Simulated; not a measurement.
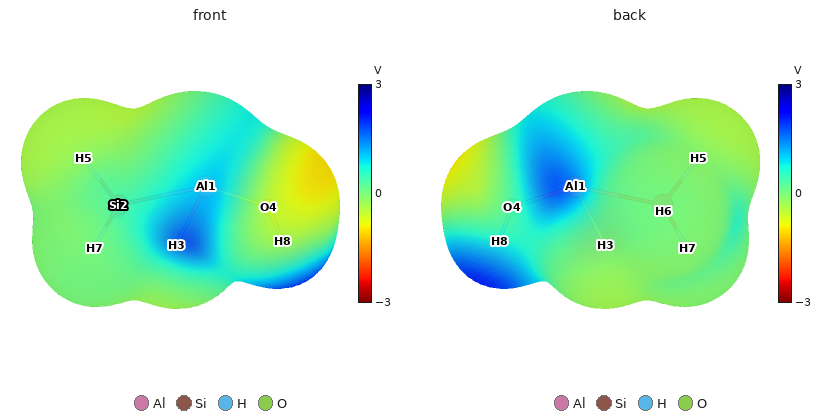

The picture shows: AlH5OSi. The electrostatic potential painted on the density surface at 0.001 e/bohr³, seen from the front and from behind; the colour scale runs from red (negative) to blue (positive).

A transition-state structure; geometry: PBE0-D4/def2-TZVP.

Level of theory: RKS PBE0-D4/def2-TZVPP.

```yaml
atoms:
  - { symbol: Al, position_ang: [-0.8279, -0.0104, 0.9787] }
  - { symbol: Si, position_ang: [1.2686, 0.2735, -0.1808] }
  - { symbol: H, position_ang: [-0.3078, -0.2560, -0.7944] }
  - { symbol: O, position_ang: [-2.4721, -0.4203, 0.9282] }
  - { symbol: H, position_ang: [2.3314, 0.7218, 0.7886] }
  - { symbol: H, position_ang: [1.7872, -1.0179, -0.7106] }
  - { symbol: H, position_ang: [1.1532, 1.4020, -1.1453] }
  - { symbol: H, position_ang: [-2.9328, -0.6926, 0.1356] }
```

Where is the surface potential most negative and most positive?

Answer. The most negative region (about −1.0 V) lies over O4, the most positive (about +2.0 V) over H8. O4 is a likely acceptor of a hydrogen bond.

Time and hardware: the PBE0-D4/def2-TZVPP run behind this (8 atoms in its input) needed 2.2 s of wall time on 2 threads of Arm Neoverse V2. Command: `dft run in.yaml --threads 2 --pin off --events-out ev --progress --plain --max-ram 4352MiB`. The host was shared, so the time is rough. The program was a development build.
